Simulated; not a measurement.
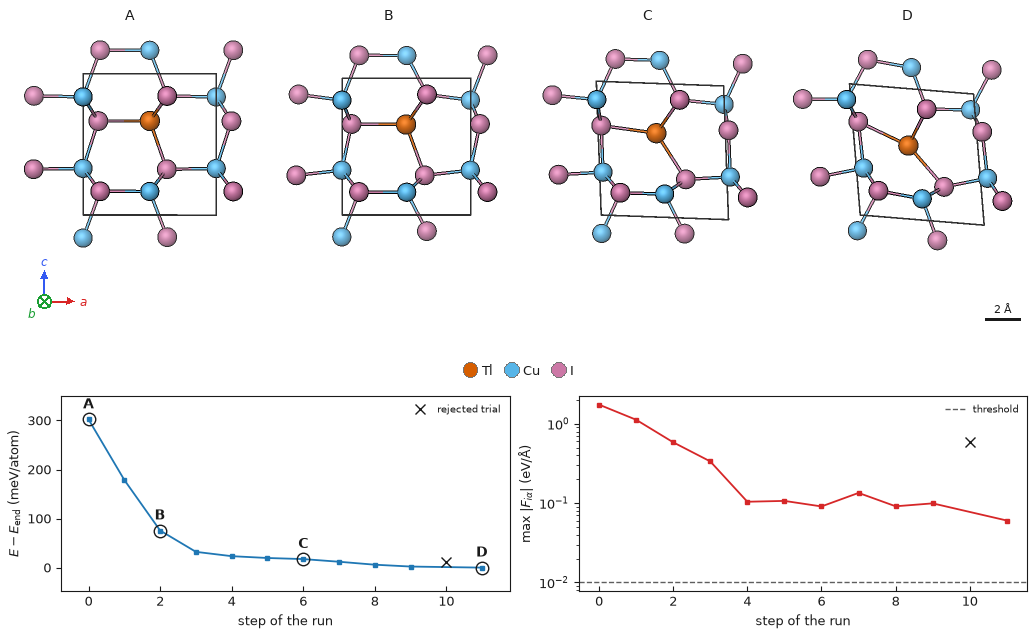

Frames of a relaxation of crystalline TlCu$_{3}$I$_{4}$ (built on the MgZn3S4-6 type type), marked on the history of the run. Style: ball-and-stick. Shown: the cell of the calculation, along the b axis.

These are results of DFT, PBEsol, plane waves, PAW, not measurements. (plane-wave cutoff 420 eV; k-point mesh 4 × 4 × 4; occupations fermi dirac; smearing width 0.03 eV; no spin polarisation; cell and atoms relaxed; force threshold 0.01 eV/Å; at most 120 steps)

### What happens along the run?

The run was cut off at its time limit before the relaxation converged, so the last structure is only a point on the way. The energy falls by 302 meV per atom in 10 accepted moves (11 points after the start). The largest force component goes from 1.7 to 0.06 eV/Å. Pressure: −2.82 GPa at the start and −0.01 GPa at the end. The line search rejected the trial step at point 10 of the run, counted from 0. The atom that moves furthest relative to the cell is the Tl atom (0.86 Å along [−2 0 −3]). Largest moves by element: Tl 0.86 Å, I 0.73 Å, Cu 0.47 Å. The drawn cell changes as follows: a 7.822 → 7.307 Å (−6.6 %), b 4.777 → 4.276 Å (−10.5 %), c 8.295 → 7.732 Å (−6.8 %), β 90.0° → 99.4°; the volume changes by −23.1 %. Some distances before and after: Cu–I 2.918 → 2.593 Å, Cu–I 2.887 → 2.581 Å, Cu–I 2.914 → 2.615 Å, Cu–I 2.903 → 2.604 Å. Among the angles between lasting bonds that change: Tl–I–Cu 107.9° → 57.9°, I–Tl–I 109.2° → 156.4°, Tl–I–Cu 108.1° → 83.1°. The space group stays Pm (No. 6). Cost: 5.7 min on 4 threads of Arm Neoverse V2, on a shared host, peak memory 1.1 GiB. From step 0 to 2: an I atom moves most (0.38 Å), volume −10.7 %, energy −226 meV per atom. From step 2 to 6: the Tl atom moves most (0.39 Å), volume −10.8 %, energy −58.2 meV per atom. From step 6 to 11: the Tl atom moves most (0.50 Å), volume −3.5 %, energy −17.4 meV per atom.

```csv
step,"E − E(0), meV/atom","largest force component, eV/Å","pressure, GPa","volume, Å³/atom",note
0,0.00,1.7453,-2.82,38.741,
1,-123.42,1.1258,-3.16,37.429,
2,-226.44,0.5848,-2.14,34.603,
3,-269.93,0.3358,0.26,31.412,
4,-278.74,0.1041,0.20,31.044,
5,-282.47,0.1067,-0.02,30.909,
6,-284.68,0.0908,-0.17,30.883,
7,-290.10,0.1346,-0.19,30.645,
8,-296.14,0.0913,-0.06,30.206,
9,-299.89,0.0993,0.00,29.858,
10,-290.98,0.5873,0.86,29.346,rejected
11,-302.10,0.0603,-0.01,29.798,
```
